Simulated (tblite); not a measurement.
# Geometry relaxation of C6H8ClNSi

- system: C6H8ClNSi
- method: GFN2-xTB geometry optimisation, gas phase (tblite 0.8.0)

It belongs to a series of runs on one base structure; here: H on C replaced by CH=NMe.

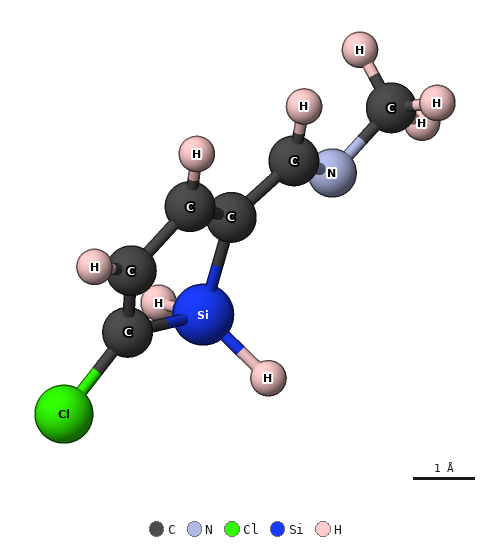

The structure as given in the input (ball-and-stick view, seen at a tilt).

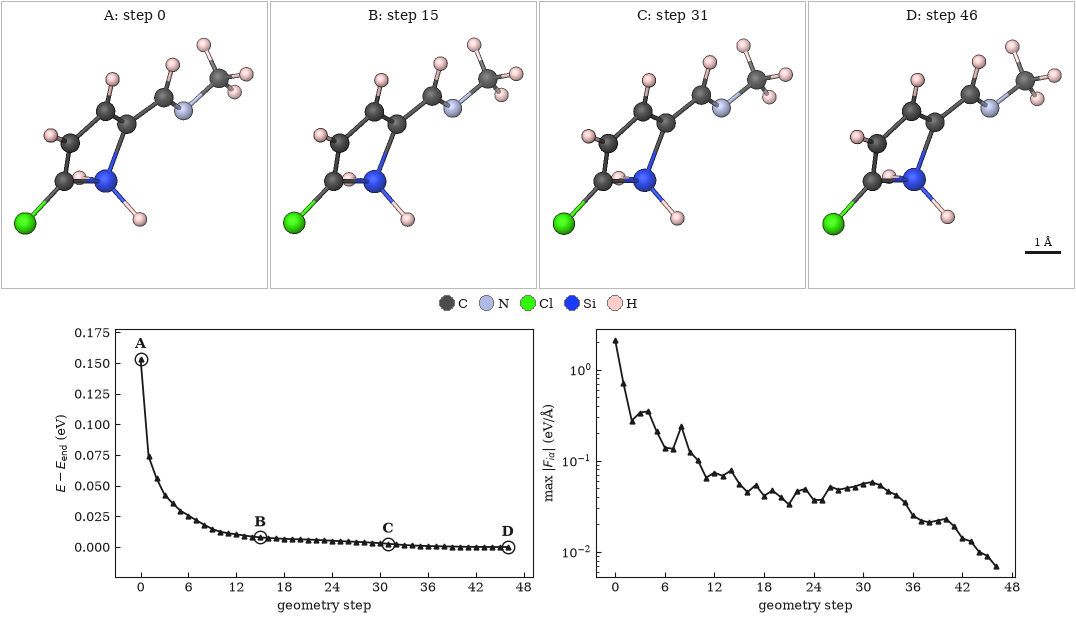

Frames of the relaxation (ball-and-stick view, seen at a tilt) above the curves, on which the letters mark them (steps are counted from 0).

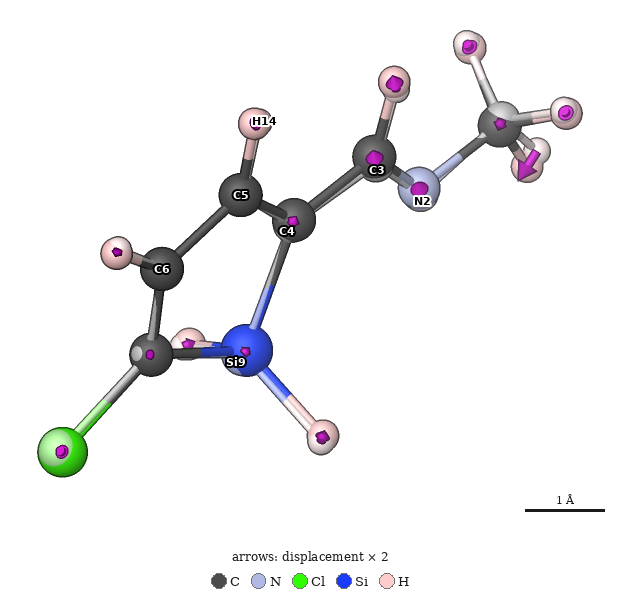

Start (faint) and end (solid) with the displacements as pink arrows, magnified 2 times (ball-and-stick view, seen at a tilt). The two geometries are laid on each other by the best rigid fit. H11 moves most after the best rigid fit: 0.23 Å. By element the largest moves are H 0.23 Å, N 0.13 Å, C 0.13 Å, Cl 0.08 Å, Si 0.06 Å. Distances before and after: C3–C4 1.477 → 1.430 Å, C1–N2 1.474 → 1.434 Å, Si9–H16 1.493 → 1.458 Å, Si9–H17 1.483 → 1.458 Å. Among the angles that change: C1–N2–C3 113.1° → 120.2°, N2–C3–C4 123.1° → 119.5°, C4–C3–H13 114.2° → 117.4°. The energy falls by 0.153 eV in 46 geometry steps. The largest force component goes from 2.1 to 0.007 eV/Å. (Atoms are counted from 1 in the order of the input.)

The input that produced these results follows, with the program's output.

### The input
```
{"job": {"kind": "relax", "xc": "GFN2-xTB", "basis": "xTB"}, "charge": 0, "multiplicity": 1}
C      3.281600    -0.674500     0.064100
N      1.826700    -0.854000    -0.094400
C      1.172100     0.231100     0.039000
C     -0.298000     0.307200    -0.083600
C     -1.016100     1.430800     0.055000
C     -2.459400     1.265000    -0.101300
C     -2.871600     0.009200    -0.339600
Cl    -4.517300    -0.411300    -0.536400
Si    -1.370100    -1.190600    -0.402400
H      3.664700    -0.000400    -0.699300
H      3.769400    -1.640400    -0.050600
H      3.519000    -0.285300     1.059400
H      1.660500     1.201600     0.242600
H     -0.589000     2.410900     0.237300
H     -3.123700     2.125100    -0.015100
H     -1.433100    -2.157500     0.734000
H     -1.222700    -1.755000    -1.765500
```

The first line tells a small driver script what to run in tblite; the rest is the geometry in Å.

Command:
```bash
OMP_NUM_THREADS=1 python <driver script> task.json out
```

### Output
```
step      E/eV     max force
  0    -708.85850    2.188
  1    -708.93794    0.803
  2    -708.95587    0.328
  3    -708.96916    0.342
  4    -708.97609    0.351
  5    -708.98219    0.219
  6    -708.98614    0.160
  7    -708.99009    0.162
  8    -708.99376    0.243
  9    -708.99721    0.162
 10    -708.99943    0.118
 11    -709.00062    0.078
 12    -709.00150    0.074
 13    -709.00246    0.085
 14    -709.00335    0.102
 15    -709.00398    0.069
 16    -709.00441    0.054
 17    -709.00480    0.057
 18    -709.00514    0.041
 19    -709.00539    0.048
 20    -709.00556    0.041
 21    -709.00574    0.037
 22    -709.00600    0.053
 23    -709.00634    0.052
 24    -709.00670    0.048
 25    -709.00702    0.038
 26    -709.00730    0.052
 27    -709.00759    0.049
 28    -709.00792    0.050
 29    -709.00828    0.052
 30    -709.00869    0.059
 31    -709.00918    0.063
 32    -709.00970    0.059
 33    -709.01017    0.047
 34    -709.01053    0.042
 35    -709.01082    0.037
 36    -709.01104    0.033
 37    -709.01118    0.028
 38    -709.01130    0.024
 39    -709.01142    0.025
 40    -709.01155    0.029
 41    -709.01167    0.026
 42    -709.01173    0.018
 43    -709.01177    0.017
 44    -709.01179    0.013
 45    -709.01181    0.011
 46    -709.01183    0.008
```

### Trajectory as extended XYZ (Å, eV, eV/Å), 13 of the 47 frames kept, from step=0 to step=46
```
17
Properties=species:S:1:pos:R:3:forces:R:3 step=0 energy=-708.85850
C     3.2816   -0.6745    0.0641   -0.6720  -0.5640  -0.0130
N     1.8267   -0.8540   -0.0944    0.6090   1.0920   0.2850
C     1.1721    0.2311    0.0390   -1.2350   0.0860  -0.1830
C    -0.2980    0.3072   -0.0836    2.0990  -0.5860   0.1990
C    -1.0161    1.4308    0.0550   -0.6990   0.1810  -0.1620
C    -2.4594    1.2650   -0.1013    0.1200   0.4260   0.1250
C    -2.8716    0.0092   -0.3396    0.2140  -0.0590   0.0400
Cl   -4.5173   -0.4113   -0.5364   -0.0050   0.0390  -0.0090
Si   -1.3701   -1.1906   -0.4024   -0.4280  -0.6220  -0.0400
H     3.6647   -0.0004   -0.6993    0.0460   0.1110   0.0140
H     3.7694   -1.6404   -0.0506   -0.0860  -0.0710  -0.0240
H     3.5190   -0.2853    1.0594   -0.0300   0.0460  -0.1470
H     1.6605    1.2016    0.2426   -0.0100  -0.1660  -0.0050
H    -0.5890    2.4109    0.2373   -0.1130  -0.1160   0.0130
H    -3.1237    2.1251   -0.0151    0.2050  -0.2480  -0.0290
H    -1.4331   -2.1575    0.7340    0.0310   0.3500  -0.4910
H    -1.2227   -1.7550   -1.7655   -0.0470   0.1010   0.4270
17
Properties=species:S:1:pos:R:3:forces:R:3 step=4 energy=-708.97609
C     3.2637   -0.6851    0.0617    0.0750   0.0050   0.0060
N     1.8388   -0.8110   -0.0826   -0.0980  -0.0590  -0.0200
C     1.1565    0.2536    0.0370   -0.0130  -0.0270   0.0210
C    -0.2686    0.2873   -0.0762    0.0960  -0.0760  -0.0020
C    -1.0154    1.4119    0.0430   -0.0900   0.0630   0.0120
C    -2.4468    1.2670   -0.0974    0.0130  -0.0820  -0.0220
C    -2.8605    0.0094   -0.3356   -0.0440  -0.0230   0.0090
Cl   -4.5114   -0.4056   -0.5361    0.0440   0.0480   0.0090
Si   -1.3829   -1.2014   -0.4027    0.0200   0.1060  -0.0250
H     3.6661   -0.0004   -0.6896    0.0670   0.0200  -0.0200
H     3.7534   -1.6513   -0.0538   -0.2020  -0.0570  -0.0290
H     3.5180   -0.2836    1.0466    0.0520   0.0130   0.0320
H     1.6560    1.2041    0.2438    0.0050   0.3480   0.0470
H    -0.6014    2.3952    0.2362    0.0090  -0.0930  -0.0200
H    -3.1123    2.1162   -0.0159    0.1110  -0.0260   0.0050
H    -1.4329   -2.1415    0.7055   -0.0230  -0.0870   0.0160
H    -1.2272   -1.7529   -1.7408   -0.0230  -0.0720  -0.0200
17
Properties=species:S:1:pos:R:3:forces:R:3 step=8 energy=-708.99376
C     3.2630   -0.6845    0.0610    0.0310   0.0140   0.0060
N     1.8368   -0.7935   -0.0787    0.0270   0.2380   0.0430
C     1.1631    0.2761    0.0450    0.0140   0.0480   0.0020
C    -0.2591    0.2826   -0.0733   -0.0800   0.0330  -0.0150
C    -1.0165    1.4001    0.0403    0.0490   0.0200   0.0300
C    -2.4409    1.2554   -0.0997   -0.0030   0.0220   0.0060
C    -2.8616    0.0017   -0.3335    0.0360  -0.0280  -0.0180
Cl   -4.5083   -0.3958   -0.5350   -0.1030  -0.0280  -0.0090
Si   -1.3799   -1.1976   -0.4049    0.0800  -0.1230   0.0110
H     3.6792   -0.0014   -0.6881    0.0230  -0.0800   0.0020
H     3.7081   -1.6698   -0.0611   -0.0180  -0.0110  -0.0040
H     3.5284   -0.2840    1.0457    0.0400  -0.0710  -0.0170
H     1.6442    1.2525    0.2489   -0.0690  -0.1020  -0.0210
H    -0.6020    2.3775    0.2329    0.0500   0.0920   0.0130
H    -3.0892    2.1120   -0.0149   -0.0490   0.0590   0.0020
H    -1.4381   -2.1514    0.6946   -0.0130  -0.0440   0.0060
H    -1.2343   -1.7678   -1.7363   -0.0120  -0.0390  -0.0360
17
Properties=species:S:1:pos:R:3:forces:R:3 step=12 energy=-709.00150
C     3.2669   -0.6831    0.0618   -0.0150  -0.0150   0.0000
N     1.8412   -0.7654   -0.0730   -0.0200  -0.0410  -0.0060
C     1.1608    0.2966    0.0486   -0.0030  -0.0100  -0.0170
C    -0.2617    0.2845   -0.0738    0.0030   0.0240   0.0100
C    -1.0160    1.4025    0.0435   -0.0380   0.0190  -0.0120
C    -2.4409    1.2526   -0.1000   -0.0200   0.0280   0.0100
C    -2.8592   -0.0038   -0.3351   -0.0010   0.0230  -0.0040
Cl   -4.5162   -0.3945   -0.5352    0.0740  -0.0060   0.0050
Si   -1.3698   -1.2092   -0.4055   -0.0570   0.0330  -0.0010
H     3.6932   -0.0128   -0.6901    0.0560  -0.0210  -0.0170
H     3.6825   -1.6806   -0.0653    0.0190  -0.0050   0.0030
H     3.5434   -0.2951    1.0464    0.0640  -0.0280   0.0170
H     1.6301    1.2723    0.2503   -0.0070   0.0610   0.0140
H    -0.5951    2.3809    0.2332   -0.0230  -0.0020   0.0040
H    -3.0848    2.1152   -0.0147   -0.0480  -0.0360  -0.0110
H    -1.4422   -2.1661    0.6925    0.0110  -0.0150  -0.0130
H    -1.2391   -1.7821   -1.7405    0.0060  -0.0090   0.0180
17
Properties=species:S:1:pos:R:3:forces:R:3 step=15 energy=-709.00398
C     3.2686   -0.6848    0.0621    0.0030  -0.0200  -0.0030
N     1.8406   -0.7566   -0.0708    0.0330  -0.0080  -0.0060
C     1.1580    0.3050    0.0469    0.0560  -0.0110   0.0320
C    -0.2659    0.2873   -0.0729    0.0480   0.0490  -0.0040
C    -1.0194    1.4067    0.0428   -0.0050  -0.0090   0.0090
C    -2.4433    1.2558   -0.0982   -0.0250   0.0030  -0.0190
C    -2.8567   -0.0010   -0.3363   -0.0120  -0.0030   0.0080
Cl   -4.5090   -0.3964   -0.5348   -0.0170  -0.0240  -0.0070
Si   -1.3733   -1.2092   -0.4054    0.0190   0.0330   0.0150
H     3.7068   -0.0230   -0.6919    0.0000  -0.0050   0.0110
H     3.6774   -1.6854   -0.0662   -0.0150  -0.0240  -0.0040
H     3.5594   -0.3057    1.0472    0.0020  -0.0020  -0.0130
H     1.6232    1.2850    0.2524   -0.0300  -0.0120  -0.0160
H    -0.5971    2.3839    0.2343   -0.0220   0.0080  -0.0020
H    -3.0944    2.1121   -0.0166   -0.0420   0.0080   0.0040
H    -1.4419   -2.1730    0.6883    0.0040   0.0120  -0.0190
H    -1.2400   -1.7885   -1.7377    0.0030   0.0050   0.0160
17
Properties=species:S:1:pos:R:3:forces:R:3 step=19 energy=-709.00539
C     3.2723   -0.6896    0.0617    0.0070  -0.0080  -0.0020
N     1.8447   -0.7528   -0.0700   -0.0170   0.0060   0.0100
C     1.1622    0.3085    0.0502   -0.0230   0.0140  -0.0130
C    -0.2626    0.2940   -0.0731   -0.0210  -0.0070   0.0080
C    -1.0224    1.4096    0.0436   -0.0070   0.0180  -0.0050
C    -2.4481    1.2582   -0.1000    0.0040  -0.0110   0.0030
C    -2.8578   -0.0002   -0.3356   -0.0050  -0.0100   0.0010
Cl   -4.5084   -0.4026   -0.5361   -0.0060  -0.0190  -0.0050
Si   -1.3701   -1.2029   -0.4035    0.0130   0.0000  -0.0050
H     3.7147   -0.0301   -0.6912    0.0020  -0.0040  -0.0080
H     3.6721   -1.6937   -0.0677   -0.0030  -0.0210  -0.0050
H     3.5688   -0.3124    1.0454   -0.0050  -0.0040   0.0040
H     1.6175    1.2920    0.2518    0.0470   0.0070   0.0080
H    -0.6031    2.3880    0.2349   -0.0190   0.0200   0.0040
H    -3.1062    2.1107   -0.0173    0.0190  -0.0110  -0.0020
H    -1.4406   -2.1743    0.6825    0.0070   0.0150   0.0050
H    -1.2398   -1.7904   -1.7324    0.0070   0.0150   0.0020
17
Properties=species:S:1:pos:R:3:forces:R:3 step=23 energy=-709.00634
C     3.2739   -0.6957    0.0606   -0.0490   0.0060   0.0010
N     1.8435   -0.7488   -0.0672   -0.0050  -0.0030  -0.0110
C     1.1630    0.3147    0.0505    0.0410   0.0090   0.0170
C    -0.2632    0.3010   -0.0705    0.0360   0.0370   0.0010
C    -1.0265    1.4152    0.0431   -0.0010  -0.0180   0.0080
C    -2.4516    1.2562   -0.1007   -0.0090  -0.0060   0.0020
C    -2.8596   -0.0032   -0.3350    0.0150  -0.0040  -0.0070
Cl   -4.5093   -0.4134   -0.5385    0.0310   0.0000   0.0040
Si   -1.3653   -1.1981   -0.4028   -0.0170  -0.0040   0.0070
H     3.7194   -0.0372   -0.6924   -0.0120  -0.0260   0.0030
H     3.6667   -1.7041   -0.0700   -0.0280   0.0370   0.0040
H     3.5729   -0.3188    1.0442   -0.0010  -0.0220  -0.0080
H     1.6268    1.2958    0.2527   -0.0060  -0.0090  -0.0080
H    -0.6144    2.3969    0.2361   -0.0140  -0.0070  -0.0060
H    -3.1101    2.1075   -0.0184   -0.0080   0.0070  -0.0020
H    -1.4369   -2.1698    0.6810    0.0120  -0.0030   0.0280
H    -1.2365   -1.7862   -1.7295    0.0170   0.0050  -0.0320
17
Properties=species:S:1:pos:R:3:forces:R:3 step=27 energy=-709.00759
C     3.2681   -0.7029    0.0593    0.0160  -0.0080   0.0000
N     1.8390   -0.7429   -0.0656   -0.0130   0.0020  -0.0040
C     1.1683    0.3263    0.0538   -0.0390  -0.0050  -0.0070
C    -0.2589    0.3142   -0.0675   -0.0260  -0.0310  -0.0090
C    -1.0324    1.4208    0.0448    0.0040   0.0090   0.0060
C    -2.4568    1.2527   -0.1008    0.0130   0.0180   0.0010
C    -2.8580   -0.0083   -0.3357    0.0220   0.0100   0.0000
Cl   -4.5041   -0.4286   -0.5410    0.0140  -0.0010   0.0020
Si   -1.3575   -1.1928   -0.4011    0.0480  -0.0070  -0.0020
H     3.7226   -0.0526   -0.6944   -0.0240   0.0100  -0.0120
H     3.6508   -1.7133   -0.0728   -0.0120  -0.0320  -0.0020
H     3.5777   -0.3328    1.0416   -0.0190   0.0030   0.0110
H     1.6399    1.3030    0.2529   -0.0150   0.0150   0.0010
H    -0.6333    2.4079    0.2363    0.0130  -0.0030   0.0000
H    -3.1164    2.1037   -0.0205   -0.0200  -0.0090  -0.0010
H    -1.4282   -2.1639    0.6853    0.0190   0.0120   0.0020
H    -1.2277   -1.7785   -1.7315    0.0180   0.0180   0.0150
17
Properties=species:S:1:pos:R:3:forces:R:3 step=31 energy=-709.00918
C     3.2596   -0.7150    0.0572   -0.0280  -0.0130  -0.0080
N     1.8292   -0.7353   -0.0651   -0.0010  -0.0070   0.0170
C     1.1679    0.3399    0.0564    0.0250   0.0030  -0.0170
C    -0.2581    0.3277   -0.0652    0.0100   0.0570   0.0240
C    -1.0385    1.4294    0.0486   -0.0040   0.0260  -0.0220
C    -2.4608    1.2527   -0.1009   -0.0090  -0.0270  -0.0050
C    -2.8473   -0.0126   -0.3370   -0.0100  -0.0220   0.0040
Cl   -4.4892   -0.4485   -0.5433    0.0090  -0.0040  -0.0040
Si   -1.3364   -1.1880   -0.3983   -0.0560   0.0170   0.0060
H     3.7170   -0.0707   -0.7001   -0.0020   0.0020   0.0100
H     3.6248   -1.7323   -0.0766   -0.0030  -0.0060  -0.0040
H     3.5763   -0.3512    1.0401   -0.0180   0.0070  -0.0170
H     1.6483    1.3138    0.2526   -0.0410  -0.0090   0.0030
H    -0.6517    2.4209    0.2369    0.0580   0.0130   0.0170
H    -3.1320    2.0957   -0.0238    0.0150  -0.0190   0.0030
H    -1.4085   -2.1522    0.6934    0.0270  -0.0040  -0.0050
H    -1.2076   -1.7623   -1.7319    0.0290  -0.0130  -0.0040
17
Properties=species:S:1:pos:R:3:forces:R:3 step=34 energy=-709.01053
C     3.2495   -0.7276    0.0543   -0.0260   0.0070   0.0000
N     1.8189   -0.7311   -0.0626   -0.0150   0.0010  -0.0050
C     1.1680    0.3508    0.0559   -0.0040   0.0000   0.0250
C    -0.2578    0.3443   -0.0607    0.0050  -0.0150  -0.0130
C    -1.0436    1.4420    0.0490    0.0250  -0.0010  -0.0010
C    -2.4642    1.2500   -0.1016    0.0140   0.0100   0.0010
C    -2.8393   -0.0187   -0.3373   -0.0220   0.0130   0.0080
Cl   -4.4756   -0.4667   -0.5459   -0.0380  -0.0150  -0.0070
Si   -1.3234   -1.1814   -0.3954    0.0000   0.0110  -0.0020
H     3.7099   -0.0849   -0.7039    0.0020  -0.0290   0.0230
H     3.6023   -1.7502   -0.0804   -0.0060   0.0420  -0.0010
H     3.5702   -0.3651    1.0368   -0.0030  -0.0110  -0.0270
H     1.6503    1.3222    0.2529    0.0060   0.0070  -0.0060
H    -0.6578    2.4341    0.2398    0.0120   0.0060   0.0020
H    -3.1436    2.0855   -0.0261   -0.0010   0.0030   0.0030
H    -1.3862   -2.1420    0.6999    0.0240  -0.0110  -0.0140
H    -1.1846   -1.7490   -1.7316    0.0250  -0.0170   0.0160
17
Properties=species:S:1:pos:R:3:forces:R:3 step=38 energy=-709.01130
C     3.2402   -0.7342    0.0526    0.0080   0.0010   0.0010
N     1.8107   -0.7265   -0.0615    0.0020   0.0010   0.0000
C     1.1672    0.3593    0.0592   -0.0010   0.0010  -0.0060
C    -0.2574    0.3528   -0.0598   -0.0060   0.0100   0.0010
C    -1.0446    1.4488    0.0492   -0.0210  -0.0030   0.0030
C    -2.4651    1.2498   -0.1020   -0.0170   0.0030   0.0000
C    -2.8376   -0.0204   -0.3362    0.0000   0.0010  -0.0010
Cl   -4.4728   -0.4789   -0.5483    0.0080   0.0140   0.0040
Si   -1.3158   -1.1765   -0.3942   -0.0080  -0.0020   0.0000
H     3.7080   -0.0975   -0.7042   -0.0020   0.0100  -0.0160
H     3.5861   -1.7575   -0.0834   -0.0020  -0.0160  -0.0020
H     3.5680   -0.3754    1.0327   -0.0050   0.0040   0.0190
H     1.6523    1.3302    0.2526    0.0100  -0.0110   0.0020
H    -0.6604    2.4418    0.2416   -0.0080  -0.0100  -0.0050
H    -3.1499    2.0807   -0.0269    0.0050   0.0210   0.0040
H    -1.3690   -2.1387    0.7001    0.0170  -0.0090  -0.0100
H    -1.1670   -1.7455   -1.7283    0.0170  -0.0160   0.0070
17
Properties=species:S:1:pos:R:3:forces:R:3 step=42 energy=-709.01173
C     3.2362   -0.7371    0.0520   -0.0010  -0.0030  -0.0020
N     1.8062   -0.7257   -0.0616    0.0070  -0.0020   0.0000
C     1.1659    0.3620    0.0597    0.0080  -0.0020  -0.0120
C    -0.2589    0.3578   -0.0597    0.0050  -0.0010   0.0070
C    -1.0482    1.4518    0.0501    0.0060   0.0020  -0.0030
C    -2.4685    1.2514   -0.1020    0.0030  -0.0020   0.0050
C    -2.8377   -0.0200   -0.3357    0.0010   0.0000  -0.0050
Cl   -4.4713   -0.4821   -0.5488   -0.0020   0.0100   0.0030
Si   -1.3131   -1.1740   -0.3938    0.0020   0.0000   0.0000
H     3.7045   -0.1019   -0.7068   -0.0060   0.0000   0.0120
H     3.5788   -1.7621   -0.0849   -0.0050   0.0060   0.0060
H     3.5637   -0.3794    1.0335   -0.0010  -0.0030  -0.0130
H     1.6568    1.3300    0.2525   -0.0070  -0.0010   0.0040
H    -0.6632    2.4442    0.2414   -0.0140   0.0120   0.0010
H    -3.1523    2.0835   -0.0263    0.0000  -0.0010  -0.0010
H    -1.3542   -2.1391    0.6978    0.0020  -0.0070   0.0010
H    -1.1518   -1.7474   -1.7243    0.0020  -0.0080  -0.0030
17
Properties=species:S:1:pos:R:3:forces:R:3 step=46 energy=-709.01183
C     3.2352   -0.7385    0.0516   -0.0020   0.0000   0.0000
N     1.8057   -0.7249   -0.0618   -0.0060  -0.0010  -0.0040
C     1.1664    0.3635    0.0587   -0.0040   0.0000   0.0070
C    -0.2585    0.3594   -0.0587   -0.0010   0.0040  -0.0050
C    -1.0485    1.4531    0.0501   -0.0010   0.0020   0.0030
C    -2.4687    1.2513   -0.1014    0.0030  -0.0020  -0.0030
C    -2.8370   -0.0202   -0.3364    0.0020  -0.0020   0.0000
Cl   -4.4711   -0.4817   -0.5485    0.0000   0.0060   0.0010
Si   -1.3114   -1.1736   -0.3937    0.0010  -0.0010   0.0000
H     3.7039   -0.1034   -0.7063    0.0030   0.0020  -0.0040
H     3.5753   -1.7640   -0.0847    0.0050  -0.0050  -0.0010
H     3.5638   -0.3813    1.0323    0.0010   0.0020   0.0060
H     1.6567    1.3313    0.2531    0.0000  -0.0010  -0.0020
H    -0.6670    2.4469    0.2415   -0.0020   0.0030  -0.0010
H    -3.1529    2.0833   -0.0264    0.0020  -0.0070   0.0010
H    -1.3507   -2.1403    0.6972    0.0000   0.0010  -0.0020
H    -1.1483   -1.7490   -1.7236    0.0000  -0.0010   0.0030
```

### Results in brief

| quantity | value |
| --- | --- |
| outcome | converged |
| total energy | −709.0118 eV |
| hardware | 1 CPU thread, shared host |
| peak memory | 0.18 GiB |

The GFN2-xTB geometry optimisation behind this (17 atoms in its input) took 0.36 s on one thread of Arm Neoverse V2. The machine was shared with other jobs.
